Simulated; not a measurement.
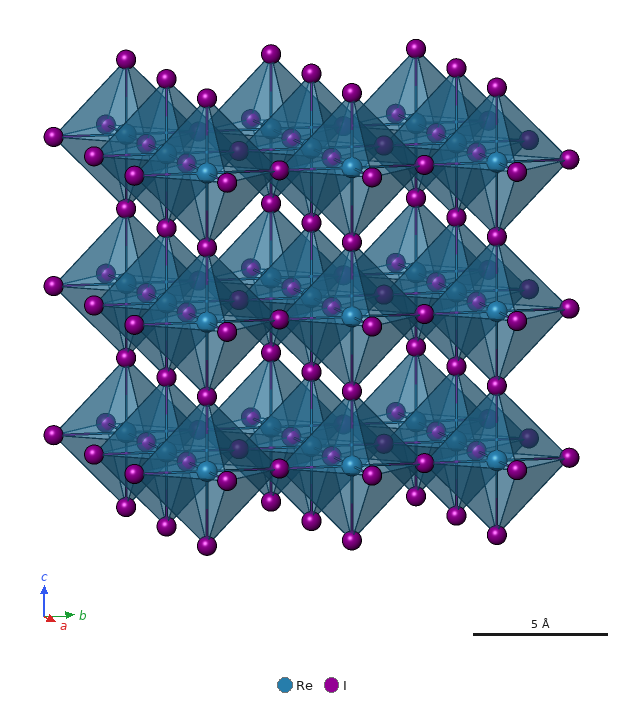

**Figure 1.** The input geometry (polyhedral view of the cell of the calculation, repeated 2 × 2 × 2, seen slightly off an axis; polyhedra are completed across the faces of the cell).

# Run report: ReI3, single-point calculation

The run: single-point calculation of ReI3 (Pm-3m, 4 atoms in the cell). Method and program: DFT PBE, scalar-relativistic, plane waves, PAW, spin-polarised.

The structure was made by swapping elements on the sites of another compound; it need not be a known phase. It belongs to a series of runs on one base structure; here: ReO3 type (Pm-3m, No. 221). Figures and captions count atoms from 1; the log counts them from 0 in places.

Input
```yaml
crystal:
  lattice:
    - [5.6378336722, 0.0, 0.0]
    - [0.0, 5.6378336722, 0.0]
    - [0.0, 0.0, 5.6378336722]
  atoms:
    - { symbol: Re, position: [0.0, 0.0, 0.0], spin: 1.0 }
    - { symbol: I, position: [0.5, 0.0, 0.0] }
    - { symbol: I, position: [0.0, 0.5, 0.0] }
    - { symbol: I, position: [0.0, 0.0, 0.5] }
basis:
  ecutwfc: 420
kpoints:
  mp_grid: { grid: [4, 4, 4] }
hamiltonian:
  xc: pbe
scf:
  occupations: { method: gaussian, width: 0.1 }
  lower_state_search: "off"
output:
  forces: true
  stress: true
  eigenvalues: true
  populations: true
magnetization:
  spin_polarized: true
```

Run as:
```bash
dft run input.yaml --threads 1 --pin off --max-ram 2560MiB --backend cpu --events-out ev --progress --plain --runs-dir out
```

What the program printed
```
Engine: dft, aarch64-unknown-linux-gnu
Pseudopotentials: kind: paw
Pseudopotential: Re, paw, valence charge 15, recommended cutoff 420 eV (normal), Re.paw
Pseudopotential: I, paw, valence charge 17, recommended cutoff 420 eV (normal), I.paw
Functional definition: PBE
  parameter kappa = 0.804
  parameter beta = 0.06672455060314922
  exchange = pbe_x(kappa = kappa, mu = beta*pi^2/3)
  correlation = pbe_c(beta = beta)
Crystal: 4 atoms, lattice volume = 179.199 Å³
Basis set: ecut = 420 eV, 3431 PW (Γ), exchange–correlation on 80×80×80 points (8 copies of the dense FFT grid, shifted against one another)
Bands: 41, of which v1, the nominal top of the filled ones, is band 33 counted from 1 (32 counted from 0)
Symmetry: 48 space group operations
Space group: Pm-3m (ITA 221), of the structure as read, at distance tolerance 5.6e-5 Å
Magnetic group: BNS 221.92 (UNI 1594), of the structure as read, at distance tolerance 5.6e-5 Å
k-points: 10 of 64
Non-local potential: Re, projectors of the file, l = 0: 3, l = 1: 2, l = 2: 2, l = 3: 1
Non-local potential: I, projectors of the file, l = 0: 2, l = 1: 2, l = 2: 2, l = 3: 2
PAW form: soft (Blöchl's): semilocal exchange-correlation on the pseudo side does not see the compensation charge
PAW one-centre angular grid: Re, 590 points (default); XC on 64 Gauss nodes
PAW one-centre angular grid: I, 590 points (default); XC on 64 Gauss nodes
Initial density: superposition of atomic densities (chi_scale 0.1, normalization cell, long waves kept (reshape's long-wave potential 0.01 eV rms))
Starting moments: Σ|m| = 1 μB on 1 of 4 sites
Initial wavefunctions: pseudopotential atomic-orbital guess
Functional: x = pbe(κ = 0.804, μ = 0.2195149727645171), c = pbe(β = 0.06672455060314922)
SCF iter   1: F=—  HF=-33406.694539 eV  |F-HF|=—  |Δ(HF+E_count)|=         —  Δρ=4.49e-2 (↑3.05e-2 ↓4.49e-2)  dr2=2.81e1  dr2_m=1.90e-1  M=0.671 μB ∫|m|=0.688 μB  β_m=0.30  ethr=3.10e-3  ⟨swp⟩=8.8  Hψ=3653  notcnv=0  defer=5
preconditioner: auto → none  [metal: Δε(μ)=0.053 eV  Ē_g=8.533 eV  σ=0.100 eV  W_gap=0.27  n_scr=32 (ndim 8)  ℏωp=14.7 eV  f_vac=0.265  D(μ)=7.26/eV (n_scr^D=56)  sad-step TF]
SCF iter   2: F=—  HF=-33404.044467 eV  |F-HF|=—  |Δ(HF+E_count)|=    2.65e0  Δρ=1.03e-2 (↑1.03e-2 ↓7.15e-3)  dr2=3.20e-1  dr2_m=6.54e-2  M=0.876 μB ∫|m|=0.890 μB  β_m=0.30  ethr=3.10e-3  ⟨swp⟩=3.4  Hψ=1576  notcnv=0  defer=27
SCF iter   3: F=—  HF=-33404.006119 eV  |F-HF|=—  |Δ(HF+E_count)|=   3.83e-2  Δρ=6.66e-3 (↑6.66e-3 ↓4.54e-3)  dr2=9.08e-2  dr2_m=2.97e-2  M=0.936 μB ∫|m|=0.954 μB  β_m=1.00  ethr=4.86e-4  ⟨swp⟩=2.2  Hψ=1009  notcnv=0  defer=25
SCF iter   4: F=—  HF=-33404.033761 eV  |F-HF|=—  |Δ(HF+E_count)|=   2.76e-2  Δρ=4.59e-3 (↑3.46e-3 ↓4.59e-3)  dr2=2.60e-2  dr2_m=2.35e-2  M=1.320 μB ∫|m|=1.341 μB  β_m=1.00  ethr=1.38e-4  ⟨swp⟩=2.0  Hψ=1230  notcnv=0  defer=25
SCF iter   5: F=—  HF=-33404.086229 eV  |F-HF|=—  |Δ(HF+E_count)|=   5.25e-2  Δρ=9.47e-3 (↑9.47e-3 ↓8.52e-3)  dr2=3.86e-3  dr2_m=1.31e-1  M=2.259 μB ∫|m|=2.275 μB  β_m=1.00  ethr=3.93e-5  ⟨swp⟩=2.5  Hψ=1474  notcnv=0  defer=25
SCF iter   6: F=—  HF=-33404.314397 eV  |F-HF|=—  |Δ(HF+E_count)|=   2.28e-1  Δρ=1.26e-2 (↑1.21e-2 ↓1.26e-2)  dr2=5.80e-2  dr2_m=2.34e-1  M=3.443 μB ∫|m|=3.470 μB  β_m=1.00  ethr=5.84e-6  ⟨swp⟩=3.0  Hψ=1725  notcnv=0  defer=26
SCF iter   7: F=—  HF=-33404.511708 eV  |F-HF|=—  |Δ(HF+E_count)|=   1.97e-1  Δρ=5.52e-3 (↑3.96e-3 ↓5.52e-3)  dr2=1.53e-1  dr2_m=1.26e-2  M=3.500 μB ∫|m|=3.586 μB  β_m=1.00  ethr=5.84e-6  ⟨swp⟩=3.0  Hψ=1786  notcnv=0  defer=31
SCF iter   8: F=—  HF=-33404.562142 eV  |F-HF|=—  |Δ(HF+E_count)|=   5.04e-2  Δρ=4.77e-3 (↑4.03e-3 ↓4.77e-3)  dr2=2.70e-1  dr2_m=1.45e-3  M=3.500 μB ∫|m|=3.618 μB  β_m=0.30  ethr=5.84e-6  ⟨swp⟩=2.8  Hψ=1664  notcnv=0  defer=32
Mixer restart at iter 8: flushing history
spin-set hold released at iteration 8 (site moments contracting): the magnetisation degrees of freedom join the quasi-Newton model from the next iteration; the mixer history was flushed
SCF iter   9: F=—  HF=-33404.529235 eV  |F-HF|=—  |Δ(HF+E_count)|=   3.29e-2  Δρ=3.09e-3 (↑3.09e-3 ↓3.01e-3)  dr2=6.57e-2  dr2_m=7.06e-4  M=3.500 μB ∫|m|=3.621 μB  β_m=0.28  ethr=5.84e-6  ⟨swp⟩=3.2  Hψ=1896  notcnv=0  defer=33
SCF iter  10: F=—  HF=-33404.522108 eV  |F-HF|=—  |Δ(HF+E_count)|=   7.13e-3  Δρ=1.83e-3 (↑1.82e-3 ↓1.83e-3)  dr2=1.08e-2  dr2_m=2.78e-4  M=3.500 μB ∫|m|=3.623 μB  β_m=0.44  ethr=5.84e-6  ⟨swp⟩=2.8  Hψ=1729  notcnv=0  defer=32
SCF iter  11: F=—  HF=-33404.526408 eV  |F-HF|=—  |Δ(HF+E_count)|=   4.30e-3  Δρ=5.70e-4 (↑4.47e-4 ↓5.70e-4)  dr2=4.74e-4  dr2_m=5.16e-5  M=3.500 μB ∫|m|=3.630 μB  β_m=0.57  ethr=5.84e-6  ⟨swp⟩=2.0  Hψ=1145  notcnv=0  defer=32
SCF iter  12: F=—  HF=-33404.527027 eV  |F-HF|=—  |Δ(HF+E_count)|=   6.19e-4  Δρ=9.55e-5 (↑4.22e-5 ↓9.55e-5)  dr2=1.66e-5  dr2_m=5.84e-6  M=3.500 μB ∫|m|=3.634 μB  β_m=0.67  ethr=7.19e-7  ⟨swp⟩=2.0  Hψ=1019  notcnv=0  defer=32
SCF iter  13: F=—  HF=-33404.527040 eV  |F-HF|=—  |Δ(HF+E_count)|=   1.31e-5  Δρ=2.41e-5 (↑2.38e-5 ↓2.41e-5)  dr2=1.04e-7  dr2_m=9.20e-7  M=3.500 μB ∫|m|=3.636 μB  β_m=0.84  ethr=2.52e-8  ⟨swp⟩=2.0  Hψ=1245  notcnv=0  defer=32
SCF iter  14: F=—  HF=-33404.527041 eV  |F-HF|=—  |Δ(HF+E_count)|=   1.45e-6  Δρ=4.75e-6 (↑4.75e-6 ↓4.33e-6)  dr2=1.17e-7  dr2_m=1.60e-8  M=3.500 μB ∫|m|=3.636 μB  β_m=0.74  ethr=1.52e-10  ⟨swp⟩=13.9  Hψ=4225  notcnv=0
SCF iter  15: F=-33404.527041 eV  HF=-33404.527041 eV  |F-HF|=6.11e-10  |Δ(HF+E_count)|=   3.60e-8  Δρ=7.90e-7 (↑7.90e-7 ↓6.42e-7)  dr2=5.90e-10  dr2_m=5.80e-10  M=3.500 μB ∫|m|=3.636 μB  ethr=1.52e-10  ⟨swp⟩=2.5  Hψ=3043  notcnv=0
SCF 1 converged in 15 iterations: F = -33404.527041 eV  dr2 = 5.90e-10
  greatest PAW one-centre occupation: 1.000 electrons in one spin orbital (limit 2), on the Re atom at site 0 (counted from 0), in its partial waves of l = 0
```

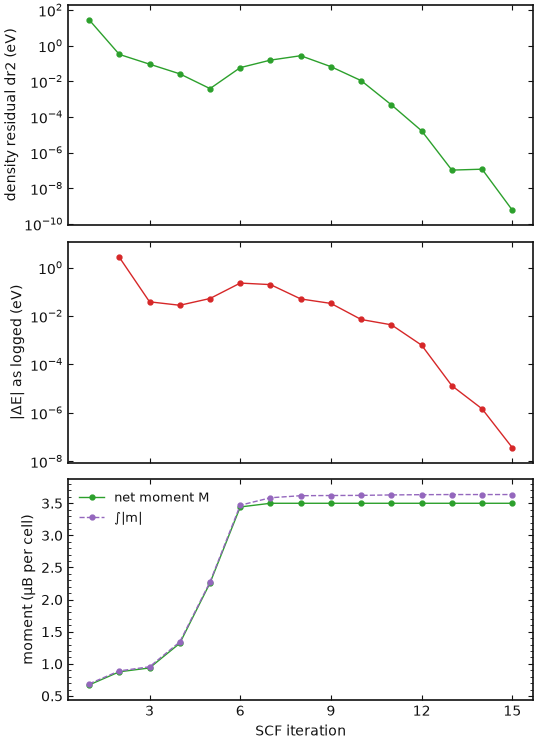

**Figure 2.** Convergence of the self-consistent field: density residual dr2, size of the energy change and magnetic moment against the SCF iteration. The residual falls unevenly and jumps up by a factor of two or more 2 times on the way down. The net moment goes from 0.7 to 3.5 μB per cell.

```
SCF converged after 15 iterations
Magnetization: 3.5000 μB (34.7500 up, 31.2500 down)
Absolute magnetization: 3.6432 μB (∫|ρ↑−ρ↓|, with the PAW one-centre terms)
Spin contamination: 0.0334 ħ² per cell (⟨S²⟩ above its minimum at these occupations)
Per-site moments (μB) at R_I (Å): [(2.453286928759587, 1.16280319489125), (0.10135084455817547, 1.16280319489125), (0.10135084455817481, 1.16280319489125), (0.10135084455817459, 1.16280319489125)]
Free energy (F): -33404.527041 eV
Harris-Foulkes:  -33404.527041 eV  (|F-HF|=6.11e-10)
Internal energy: -33404.521708 eV  (E = F + TS)
E sigma→0 (E₀):  -33404.524375 eV
Entropy (-TS):   -0.005333 eV (-1.333 meV/atom)
Fermi energy:    4.902152 eV
--- Per-component energies (eV) ---
  E_band       = -1580.431038
  E_kinetic    = 1100.069081
  E_local      = -9536.054317  (includes V_loc(G=0)·N_el)
  E_nonlocal   = -217.708082
  E_hartree    = 4575.043154
  E_xc         = -782.221301
  E_vxc        = -682.264850  (∫ρ·V_xc dr)
  E_paw        = -23109.529370  (= ΣΔE_a)
  E_vpaw       = -1394.558078  (= ΣTr[D̂ρ^β])
  E_aug_tail   = -0.000201  (compensation charges beyond the density's cutoff)
  E_ewald      = -5434.120673
  E_smearing   = -0.005333  (= −TS)
  E_closure    = -0.000000  (closes the sum)
  Σ components = -33404.527041   (vs F -33404.527041, Δ=0.00e0)
--- Forces (eV/Å), atoms counted from 1 ---
  atom   1  Re    -0.00000000     0.00000000    -0.00000000
  atom   2  I     -0.00000000    -0.00000000    -0.00000000
  atom   3  I      0.00000000     0.00000000    -0.00000000
  atom   4  I      0.00000000    -0.00000000     0.00000000
  max |Σ_I F_I| component: 3.14e-29 eV/Å
--- Stress (GPa, compression-positive) ---
       -0.898783       0.000000       0.000000
        0.000000      -0.898783      -0.000000
        0.000000      -0.000000      -0.898783
  P = ⅓ Tr σ = -0.8988 GPa (-8.988 kbar)
--- Band table (eV; the first three rows and the last of 20) ---
  k-point 0 ↑: bands = ["-76.1547", "-40.3023", "-40.3015", "-40.3015", "-40.2336", "-40.2336", "-40.2336", "-40.2311", "-40.2311", "-40.2311", "-40.0646", "-40.0646", "-40.0640", "-40.0640", "-40.0640", "-40.0636", "-38.2287", "-38.2287", "-38.2287", "-8.5772", "-7.6607", "-7.6607", "0.6480", "0.6480", "0.6480", "2.4906", "2.4906", "2.4906", "3.1106", "3.1106", "3.1106", "3.4356", "3.4356", "3.4559", "3.4559", "3.4559", "4.5456", "8.8678", "10.7188", "10.7188", "12.1071"]
  k-point 1 ↑: bands = ["-76.1547", "-40.3051", "-40.3020", "-40.3015", "-40.2336", "-40.2333", "-40.2333", "-40.2315", "-40.2315", "-40.2311", "-40.0646", "-40.0645", "-40.0640", "-40.0640", "-40.0640", "-40.0637", "-38.2287", "-38.2287", "-38.2248", "-8.4559", "-7.7007", "-7.6574", "-0.1547", "0.7469", "0.7469", "1.8942", "1.8942", "2.4936", "2.5031", "3.0092", "3.3036", "3.3036", "3.4370", "3.9051", "3.9051", "3.9244", "6.5785", "9.4836", "10.8652", "11.4621", "12.0751"]
  k-point 2 ↑: bands = ["-76.1547", "-40.3083", "-40.3020", "-40.3015", "-40.2336", "-40.2325", "-40.2325", "-40.2324", "-40.2324", "-40.2311", "-40.0646", "-40.0643", "-40.0640", "-40.0640", "-40.0640", "-40.0639", "-38.2285", "-38.2285", "-38.2208", "-8.3071", "-7.7644", "-7.6542", "-0.7787", "0.9225", "0.9225", "1.4547", "1.4547", "2.2631", "2.4966", "2.9140", "3.3260", "3.3260", "3.4380", "3.9430", "4.2985", "4.2985", "9.4501", "10.2228", "10.3053", "11.9279", "12.3746"]
  k-point 9 ↓: bands = ["-74.9318", "-40.2997", "-40.2997", "-40.2997", "-40.2227", "-40.2227", "-40.2227", "-40.2222", "-40.2222", "-40.2222", "-40.0249", "-40.0246", "-40.0246", "-40.0246", "-40.0244", "-40.0244", "-36.6137", "-36.6137", "-36.6137", "-7.6358", "-7.6358", "-7.6358", "-1.6439", "0.5047", "0.5047", "1.1729", "1.1729", "1.1729", "4.2566", "4.2566", "4.2566", "5.9327", "5.9327", "5.9327", "9.0086", "9.0086", "9.1598", "9.6411", "9.6411", "9.6411", "12.8295"]
--- Löwdin populations: 4 sites ---
  site symbol       q [e]    m [muB]
     0     Re     14.5052     2.9438
     1      I     17.0948     0.1700
     2      I     17.0948     0.1700
     3      I     17.0948     0.1700
  spilling = 0.003189 (of n_electrons = 66.000000)
```

File populations.tsv
```
# site	symbol	l	j	q_up	q_dn
# orbitals = lowdin
# n_electrons = 66.000000
# spilling = 0.003189
0	Re	0_5S	-	0.994458	0.994492
0	Re	0_6S	-	0.424195	0.285486
0	Re	1_5P	-	2.997600	2.997912
0	Re	2_5D	-	4.308231	1.502827
1	I	0_5S	-	0.977470	0.955679
1	I	1_5P	-	2.655092	2.507186
1	I	2_4D	-	4.999824	4.999529
2	I	0_5S	-	0.977470	0.955679
2	I	1_5P	-	2.655092	2.507186
2	I	2_4D	-	4.999824	4.999529
3	I	0_5S	-	0.977470	0.955679
3	I	1_5P	-	2.655092	2.507186
3	I	2_4D	-	4.999824	4.999529
```

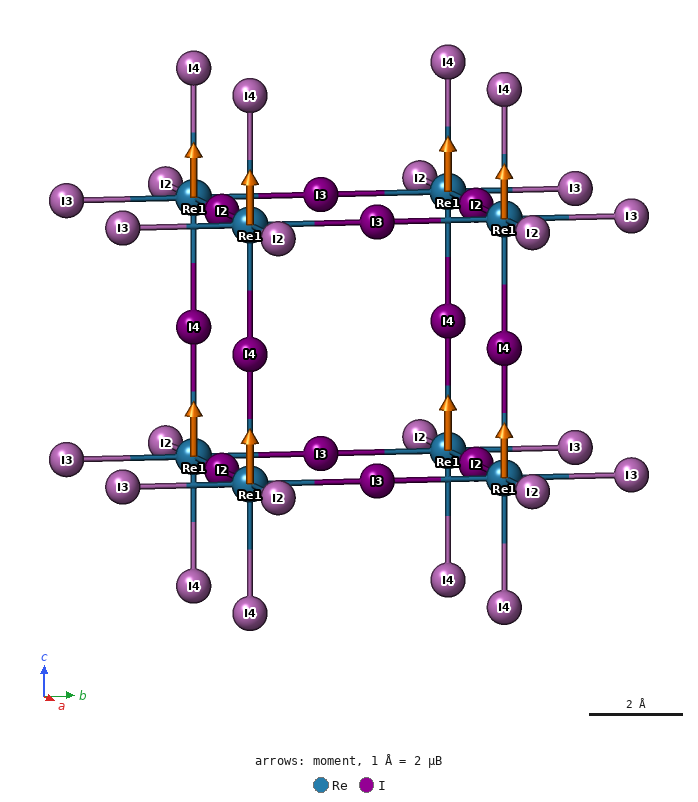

**Figure 3.** Magnetic moments of the sites as orange arrows (ball-and-stick view of the cell of the calculation, seen slightly off an axis; neighbours outside the cell are drawn fainter; atoms are numbered from 1 in the order of the input); small moments hardly show. The run is collinear, so the axis drawn is arbitrary. Site moments: Re1 (2.45 μB); all 3 I atoms (0.10 μB). They are counted near the atoms and needn't add up to the moment of the cell.

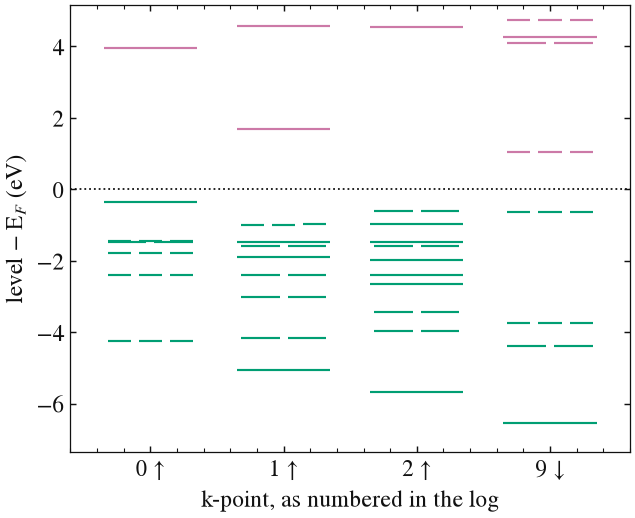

**Figure 4.** Kohn–Sham levels near the Fermi level (dotted) at the few k-points that the log prints; levels within 0.02 eV of each other stand side by side. The system is metallic on the full mesh.

Results in brief

```json
{"quantity": "outcome", "value": "converged"}
{"quantity": "space group (tolerance 0.01 Å)", "value": "Pm-3m (221)"}
{"quantity": "electrons treated", "value": "66"}
{"quantity": "free energy", "value": "−33404.5270 eV"}
{"quantity": "Fermi energy", "value": "4.902 eV"}
{"quantity": "gap on the k-point mesh", "value": "none (metallic)"}
{"quantity": "net moment of the cell", "value": "3.50 μB"}
{"quantity": "integrated absolute moment", "value": "3.64 μB"}
{"quantity": "pressure", "value": "−0.90 GPa"}
{"quantity": "largest force (length of the vector)", "value": "under 0.001 eV/Å"}
{"quantity": "hardware", "value": "1 thread of Arm Neoverse V1, 24 GiB of memory available, shared host"}
{"quantity": "wall time", "value": "17 s"}
{"quantity": "peak memory", "value": "0.48 GiB"}
```

Spin–orbit coupling is left out, which matters for Re.
